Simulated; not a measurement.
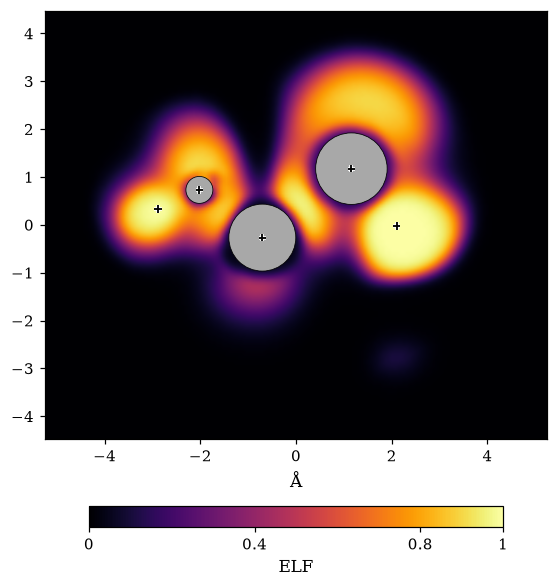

The ELF on a plane through atoms (crosses mark nuclei in the plane; grey discs cover the cores).

Method: RKS PBE0-D4/def2-TZVPP.

Candidates:
A. C₂H₈AlClO
B. H₆N₂Si···AsH₃
C. AsH₅OSi···SiH₄

Question: Which candidate gave the map?

Answer: Candidate C: AsH₅OSi···SiH₄ on the plane of atoms Si1, As7 and H13, which holds Si, O, As and H. Si–O (1.65 Å): the ELF peaks at about 0.85 between the atoms: a polar covalent bond. Si–As (2.35 Å): the ELF peaks at about 0.95 between the atoms, as expected for a covalent bond.

Time and hardware: 3 timed runs behind this (PBE0-D4/def2-TZVPP; inputs of 13 atoms) took 2 to 2.7 s of wall time each, on 8 threads of Arm Neoverse V2. The hosts were shared, so the times are rough. The program was a development build.
